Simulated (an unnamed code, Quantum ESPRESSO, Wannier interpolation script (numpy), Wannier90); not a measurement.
# free-standing triangular Co monolayer, spacing 3.0 A: anomalous Hall and Nernst conductivities from Wannier functions, part 3 of 3

Aim: the intrinsic anomalous Hall and Nernst conductivities of free-standing triangular Co monolayer, spacing 3.0 A, and how far they are converged.

Quantum ESPRESSO and Wannier90; PBE, plane waves, spinors with spin–orbit coupling; Wannier interpolation.

So far. Step 2 (The state with spin–orbit coupling): The run ends ferromagnetic, in the typed pattern.

## 9. Sums over the zone

Level of this step: Wannier interpolation of PBE plane-wave DFT on spinors with spin-orbit coupling, PseudoDojo norm-conserving fully relativistic potentials; rigid bands, intrinsic parts; majority spin along the axis (Wannier interpolation script (numpy)).

The Berry curvature peaks sharply where spin–orbit coupling splits states near the Fermi energy, so the sum is repeated on finer meshes, and a temperature smooths the occupation step.

A script takes Wannier90's subspace and gauge as they are, with no iterations of its own, and reads the exact spin matrices. Pairs of states closer than 0.02 eV are damped in the spin and orbital sums (the key broadening serves the optics alone). Meshes are rounded to multiples of the Wannier mesh, and the results are averaged over the point group, which imposes its zeros and equalities. The key l_leaves_out drops the listed p shells from the orbital operator. The cell holds 14.0 Å along the normal, vacuum included. Logs give S/cm of that cell; tables and results give the sheet's conductance, and components with a current or field along the normal have no meaning. The axis is that of the majority spin, which the programs print as a positive magnetization.

Input file berry.in:

```
seed = w
model = wannier90
reduce_mesh = true
fermi_energy = -2.02954
temperature = 300
threads = 2
electrons = 9
moments = -0.000 -0.000 2.205
meshes = 65 65 1  135 135 1  200 200 1
outer_window = -6.46 25.59
frozen_window = -6.46 0.97
l_leaves_out = 2  # p shells of the metals
broadening = 0.2
plane = -0.5 -0.5 -0.0  1 0 0  0 1 0
plane_points = 61
node_window = 0.2
node_mesh = 14
```

The run is started by

```
> python berry.py berry.in
```

What it wrote:

```text
Wannier interpolation of Berry-phase quantities

 bands 81, functions 18, k-points 25 (5 5 1), neighbours 8
 states in the outer window: 75 to 78; frozen: 11 to 14
 subspace: Omega_I = 14.3674 A^2 [...]; least singular value of the projections 3.64e-01; [...]; share on the trial orbitals 0.9608
 total spread 18.5331 A^2
   n      centre (A)                     spread (A^2)
   1    0.0034   -0.0039    7.8073     1.5071
   2    0.0006    0.0032    6.1515     1.5558
   3   -0.0075    0.0038    6.1927     1.5071
   4   -0.0007   -0.0034    7.8485     1.5559
   5    0.5649    0.0489    6.9944     1.1747
   6    0.5952    0.0501    7.0010     1.1730
[...]
sums are averaged over 24 operations of the point group (12 with time reversal)
 Fermi level of the model for 9 electrons at 300 K: -2.0167 eV (+13 meV from the typed one)
 model ready after 1 s

 anomalous Hall conductivity at the Fermi level (S/cm)
   mesh            T = 0: yz          zx          xy    |  T: yz          zx          xy       seconds   points summed
   65   65    1          0.0         0.0       -64.0  |         0.0         0.0      -101.9       1.4      4225
  135  135    1          0.0         0.0       -69.3  |         0.0         0.0      -143.8       0.6      1875
  200  200    1          0.0         0.0       -64.5  |         0.0         0.0      -155.1       1.2      3850
 mesh 65 65 1: spin Hall z:xy x:yz y:zx     -31.3       0.0       3.6; orbital     492.1    -134.0    -190.5; Nernst   0.000   0.000  -0.570
 mesh 135 135 1: spin Hall z:xy x:yz y:zx     -40.0       0.0       4.3; orbital     497.7    -133.9    -185.9; Nernst   0.000   0.000   0.025
 mesh 200 200 1: spin Hall z:xy x:yz y:zx     -39.2       0.0       4.2; orbital     498.8    -133.9    -183.9; Nernst   0.000   0.000   0.091
 largest part removed by the averaging on the shifted mesh 65 65 1 (noise of model and mesh): ahc 0, shc 1, ohc 13

 at the Fermi level, T = 300 K: states below 9.000, density of states 4.702 /eV a cell
 anomalous Nernst conductivity yz zx xy (A/(m K)):     0.000     0.000     0.091
 plasma energies xx yy zz (eV):    3.386    3.386    0.000
 spin moment of the model (muB):    0.000    0.000    2.122
 orbital moment about the atoms (muB):   0.0000   0.0000   0.2741
 spin Hall conductivity ((hbar/e) S/cm); rows current, columns field
   x         0.0        0.0        0.0
             0.0        0.0        0.0
             0.0       -4.2        0.0
   y         0.0        0.0        0.0
             0.0        0.0        0.0
             4.2        0.0        0.0
   z         0.0      -39.2        0.0
            39.2        0.0        0.0
             0.0        0.0        0.0
 orbital (atom-centred) Hall conductivity ((hbar/e) S/cm); rows current, columns field
   x         0.0        0.0        0.0
             0.0        0.0     -133.9
             0.0      183.9        0.0
   y         0.0        0.0      133.9
             0.0        0.0        0.0
          -183.9        0.0        0.0
   z         0.0      498.8        0.0
          -498.8        0.0        0.0
             0.0        0.0        0.0
[...]
curvature map on 61 x 61 points: largest |Omega| x y z (A^2)        0.0        0.0       23.5

 touching points of neighbouring bands within 0.2 eV: 39 found (1 s; the search isn't exhaustive)
    k (fractional)              lower band  E-EF (eV)  Chern number
  -0.3398   0.4408   0.0000        9       0.069 line or unresolved
  -0.1086  -0.4993   0.0000        8       0.094 line or unresolved
  -0.3924   0.3777   0.0000       10       0.183 line or unresolved
   0.0715   0.3664   0.0000        9       0.144 line or unresolved
   0.4490  -0.1816   0.0000       10       0.060 line or unresolved
  -0.2074   0.4423   0.0000       10       0.050 line or unresolved
  -0.4928  -0.4042   0.0000        8       0.098 line or unresolved
  -0.4582  -0.4509   0.0000        8       0.106 line or unresolved
   0.0902   0.4720   0.0000        8       0.107 line or unresolved
   0.4977  -0.1148   0.0000        8       0.088 line or unresolved
   0.2064   0.2359   0.0000       10       0.050 line or unresolved
   0.3734  -0.4016   0.0000       10       0.178 line or unresolved
   0.0839   0.0813   0.0000       10      -0.019 line or unresolved
   0.4904   0.1010   0.0000        8       0.099 line or unresolved
   0.1549   0.2980   0.0000        9       0.066 line or unresolved
  -0.1543  -0.2993   0.0000        9       0.066 line or unresolved
   0.2382   0.2042   0.0000       10       0.051 line or unresolved
  -0.3313  -0.1334   0.0000        9       0.083 line or unresolved
   0.1849   0.2632   0.0000       10       0.057 line or unresolved
   0.3177   0.1424   0.0000        9       0.076 line or unresolved
   0.4701  -0.3462   0.0000        9       0.090 line or unresolved
   0.4892   0.4105   0.0000        8       0.100 line or unresolved
   0.4496   0.4594   0.0000        8       0.106 line or unresolved
  -0.4697   0.3445   0.0000        9       0.089 line or unresolved
   0.3104  -0.4574   0.0000        9       0.073 line or unresolved
   0.4799   0.4246   0.0000        8       0.103 line or unresolved
   0.4099   0.1017   0.0000        8       0.098 line or unresolved
  -0.4411   0.2193   0.0000       10       0.050 line or unresolved
   0.2170  -0.4416   0.0000       10       0.049 line or unresolved
   0.1327   0.3792   0.0000        8       0.063 line or unresolved
   0.1523   0.2980   0.0000        9       0.063 line or unresolved
  -0.1205   0.4716   0.0000        9       0.093 line or unresolved
  -0.2208  -0.2312   0.0000       10       0.060 line or unresolved
  -0.1401  -0.0053   0.0000       10      -0.023 line or unresolved
   0.0051  -0.1453   0.0000       10      -0.023 line or unresolved
  -0.1460  -0.3029   0.0000        9       0.063 line or unresolved
  -0.2255  -0.2265   0.0000       10       0.060 line or unresolved
  -0.3728  -0.0302   0.0000       10       0.178 line or unresolved
  -0.0519  -0.3688   0.0000       10       0.165 line or unresolved

 done after 6 s
```

It took 6.8 s on 2 threads of Arm Neoverse V1, shared host; peak memory 0.16 GiB.

The model follows the run's bands within 1.5 eV of the Fermi energy to 26 meV r.m.s. and 247 meV at worst, inside the 50 and 400 meV that were set as limits.

On the meshes from coarse to fine the Hall conductance at 300 K reads -0.368, -0.520 and -0.561 e²/h. The last step changes it by about 7 %.

On the meshes from coarse to fine the spin Hall component z:xy at 300 K reads -0.113, -0.145 and -0.142 (hbar/e) e²/h. The last step changes it by about 2 %.

T = 300 K, mesh [200, 200, 1]. Table of anomalous Hall conductivity, xy by shift of the Fermi energy, zero at the neutral filling:

```
shift of the Fermi energy (eV)  anomalous Hall conductivity, xy (e²/h)
                          -1.4                                  -0.296
                          -1.2                                  -0.268
                          -1.0                                  -0.379
                          -0.8                                   -1.30
                          -0.6                                  -0.147
                          -0.4                                  -0.693
                          -0.2                                   -1.10
                           0.0                                  -0.560
                           0.2                                   0.877
                           0.4                                   0.344
                           0.6                                    1.53
                           0.8                                   0.658
                           1.0                                   0.229
                           1.2                                   0.127
                           1.4                                  0.0840
```

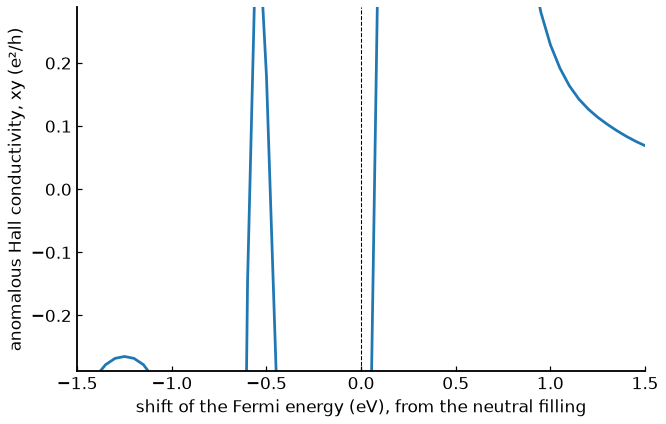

Anomalous Hall conductivity, xy against shift of the Fermi energy. Below 1 eV the curve runs off the scale.

T = 300 K, mesh [200, 200, 1]. The spin Hall conductivity, z:xy by shift of the Fermi energy, zero at the neutral filling:

| shift of the Fermi energy (eV) | spin Hall conductivity, z:xy ((hbar/e) e²/h) |
| --- | --- |
| -1.4 | 0.0800 |
| -1.2 | 0.00300 |
| -1.0 | -0.096 |
| -0.8 | -0.575 |
| -0.6 | -0.297 |
| -0.4 | -0.288 |
| -0.2 | -0.499 |
| 0.0 | -0.142 |
| 0.2 | 0.198 |
| 0.4 | 0.185 |
| 0.6 | 0.764 |
| 0.8 | 0.34 |
| 1.0 | 0.126 |
| 1.2 | 0.0740 |
| 1.4 | 0.0510 |

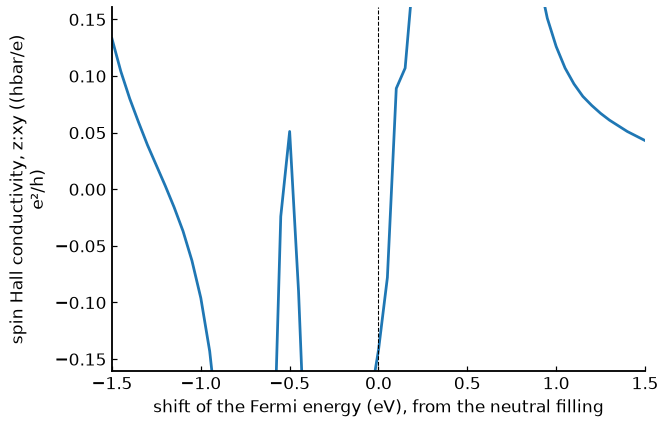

Spin Hall conductivity, z:xy, plotted against shift of the Fermi energy. Below 1 eV the curve runs off the scale.

The orbital current is built from atom-centred L of d and f shells and p of p-block atoms; its size, and at times its sign, hang on that choice and on the model.

T = 300 K, mesh [200, 200, 1]. Orbital Hall conductivity, z:xy against shift of the Fermi energy, zero at the neutral filling:

```
shift of the Fermi energy (eV)  orbital Hall conductivity, z:xy ((hbar/e) e²/h)
                         -1.50                                            0.643
                         -1.25                                            0.989
                         -1.00                                             1.28
                         -0.75                                             1.57
                         -0.50                                             1.43
                         -0.25                                             1.98
                          0.00                                             1.80
                          0.25                                             1.66
                          0.50                                            0.845
                          0.75                                            0.566
                          1.00                                            0.471
                          1.25                                            0.462
                          1.50                                            0.464
```

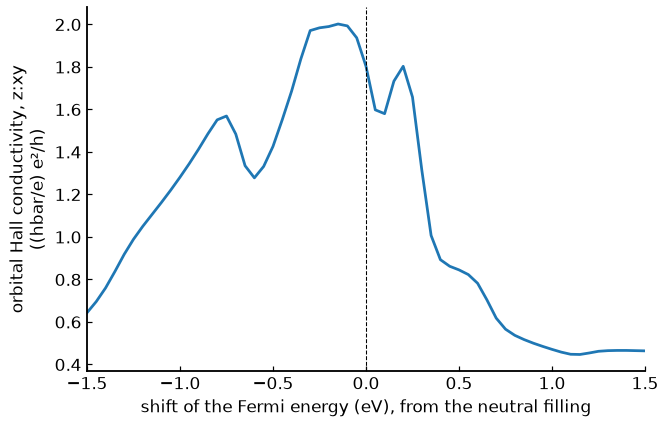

Orbital Hall conductivity, z:xy against shift of the Fermi energy.

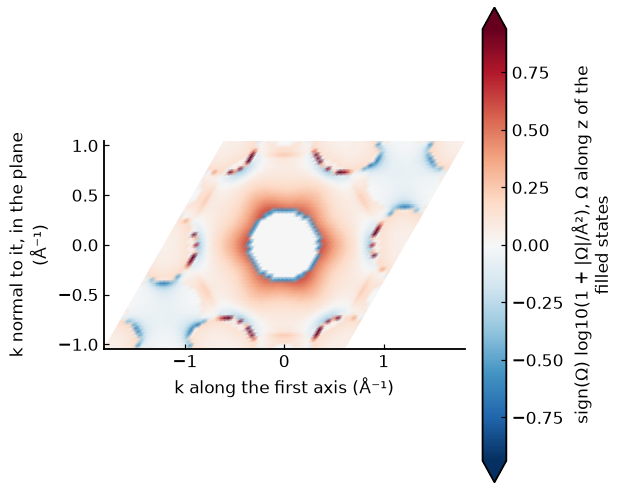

Sign(Ω) log10(1 + |Ω|/Å²), Ω along z of the filled states over k along [1.0, 0.0, 0.0] and k along [0.0, 1.0, 0.0].

## 10. Spin Hall conductivity by postw90

postw90 gives one component by its own formula, as a check of size and sign.

Input file w.win:

```
(the same file with)
berry = true
berry_task = shc
shc_method = qiao
berry_kmesh = 60 60 1
shc_alpha = 1
shc_beta = 2
shc_gamma = 3
kubo_adpt_smr = false
kubo_smr_fixed_en_width = 0.05
fermi_energy_min = -3.0295
fermi_energy_max = -1.0295
fermi_energy_step = 0.1
```

The run is started by

```
> OMP_NUM_THREADS=1 mpirun -n 2 postw90.x w > shc.out
```

What it wrote:

```text
[excerpt: banners, tables of k-points and intermediate centres left out]
                                    SYSTEM
                                    ------
                              Lattice Vectors (Ang)
                    a_1     3.000000   0.000000   0.000000
                    a_2    -1.500000   2.598076   0.000000
                    a_3     0.000000   0.000000  14.000000
                   Unit Cell Volume:     109.11919  (Ang^3)
                        Reciprocal-Space Vectors (Ang^-1)
                    b_1     2.094395   1.209200  -0.000000
                    b_2     0.000000   2.418399   0.000000
                    b_3     0.000000  -0.000000   0.448799
 *----------------------------------------------------------------------------*
 |   Site       Fractional Coordinate          Cartesian Coordinate (Ang)     |
 +----------------------------------------------------------------------------+
 | co   1   0.00000   0.00000   0.50000   |    0.00000   0.00000   7.00000    |
 *----------------------------------------------------------------------------*
 *-------------------------------- POSTW90 -----------------------------------*
 |  Number of Wannier Functions               :                18             |
 |  Number of electrons per state             :                 1             |
 |  Scissor shift applied to conduction bands :             0.000             |
 |  Number of valence bands                   :       not defined             |
 |  Fermi energy     :      21 steps from   -3.030 to   -1.030 eV             |
 |  Output verbosity (1=low, 5=high)          :                 1             |
 |  Timing Level (1=low, 5=high)              :                 1             |
 |  Optimisation (0=memory, 3=speed)          :                 3             |
[... cut ...]
 | Completeness relation is fully satisfied [Eq. (B1), PRB 56, 12847 (1997)]  |
 +----------------------------------------------------------------------------+
 |                  b_k Vectors (Ang^-1) and Weights (Ang^2)                  |
 |                  ----------------------------------------                  |
 |            No.         b_k(x)      b_k(y)      b_k(z)        w_b           |
 |            ---        --------------------------------     --------        |
 +----------------------------------------------------------------------------+
 |                           b_k Directions (Ang^-1)                          |
 |                           -----------------------                          |
 |            No.           x           y           z                         |
 |            ---        --------------------------------                     |
 +----------------------------------------------------------------------------+
 Reading restart information from file w.chk :
 written on   at 20:47:14 ... done
 Reading overlaps from w.mmn in get_AA_R
 Computed and read Wannier centres different. This can happen for guiding_centres=T
 Reading spin matrices from w.spn in get_SS_R : Created
 Reading spin matrices from w.spn in get_SHC_R : Created
 Reading overlaps from w.mmn in get_SHC_R
 Properties calculated in module  b e r r y
   * Spin Hall Conductivity
     Qiao's SHC (Phys.Rev.B 98.214402)
     Fermi energy scan
 Calculation started
 Interpolation grid: 60 60 1
 Using fixed smearing
       fixed smearing width    0.050 eV
 Output data files related to Spin Hall conductivity:
   * w-shc-fermiscan.dat
 All done: postw90 exiting
```

T = 0 K, mesh [60, 60, 1]. The spin Hall conductivity, z:xy by shift of the Fermi energy, zero at the Fermi energy typed for the model:

| shift of the Fermi energy (eV) | spin Hall conductivity, z:xy ((hbar/e) e²/h) |
| --- | --- |
| -1.000 | -0.092 |
| -0.900 | -0.166 |
| -0.800 | -0.357 |
| -0.700 | -1.17 |
| -0.600 | -0.355 |
| -0.500 | 0.079 |
| -0.400 | -0.192 |
| -0.300 | -0.697 |
| -0.200 | -0.516 |
| -0.100 | -0.368 |
| 0.000 | -0.085 |
| 0.100 | 0.084 |
| 0.200 | 0.224 |
| 0.300 | 0.394 |
| 0.400 | 0.117 |
| 0.500 | 0.328 |
| 0.600 | 0.348 |
| 0.700 | 1.91 |
| 0.800 | 0.322 |
| 0.900 | 0.176 |
| 1.000 | 0.123 |

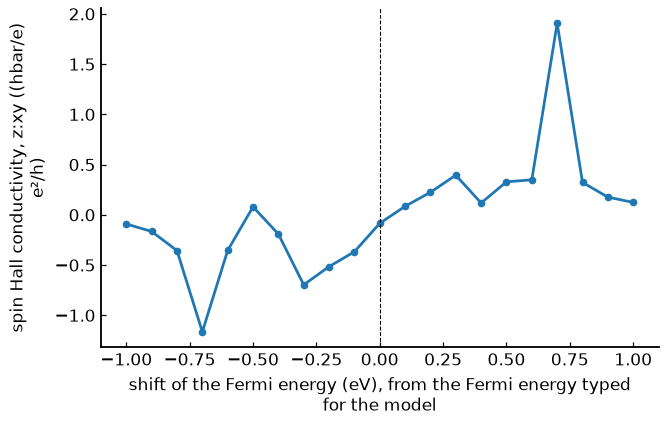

Spin Hall conductivity, z:xy, plotted against shift of the Fermi energy.

The scan is centred on the Fermi energy typed for the model. At zero temperature and on this coarse mesh it is a rough check: at zero shift it gives -0.085 against -0.142 from the script's dense sum.

## 11. What came out

```json
{
 "state": "ferromagnetic",
 "anomalous Hall conductivity at 300 K, σ_xy": "-0.561 e²/h",
 "anomalous Nernst conductivity at 300 K": "0.13 nA/K, in doubt",
 "spin Hall conductivity z:xy (spin:current,field) at 300 K": "-0.142 (hbar/e) e²/h",
 "Wannier functions": "18, miss along the path 26 meV r.m.s. near the Fermi energy"
}
```

At 300 K the intrinsic Hall conductivity of the sheet is -0.561 e²/h (in doubt, see below). The spin Hall conductivity z:xy is -0.142 (hbar/e) e²/h. In doubt: the Hall value (on a common mesh the model from a second program gives -0.169 against -0.561 for one component) and the Nernst value (not converged in the mesh). A shift of the Fermi energy by ±0.1 eV moves the largest component between -0.692 and 0.567 e²/h, so doping, disorder or another functional can change it much. The curvature on the map reaches about 23 Å². In the results only the spin Hall component with the spin along the moments is given; where spin–orbit splittings are small, it also hangs on the damping of close pairs (0.02 eV here). Only the intrinsic part is computed; wherever there are carriers, scattering adds side-jump and skew parts of either sign. The typed magnetic state was kept; it was not shown to be the lowest, and a real sample may order otherwise. The atoms were not relaxed.

[Logs and program files are shortened in this print: banners, set-up blocks, solver, clock and traceback lines can be left out without a mark of their own.]

[Logs are printed without paths, hosts, clocks, repeated set-up lines and the standing remarks that a program may print on its own settings, such as how far it seeks lower states.]

[Hosts, paths, dates, database ids (printed as entryN), source tags and the programs' standing remarks are cut or masked in the printed files.]

[Where a cell is said to come from a database of computed structures, the database is the Materials Project.]

[Lattice constants of own cells that a recipe calls measured were typed without a cited source.]

[This study's Quantum ESPRESSO runs used version 7.5.]
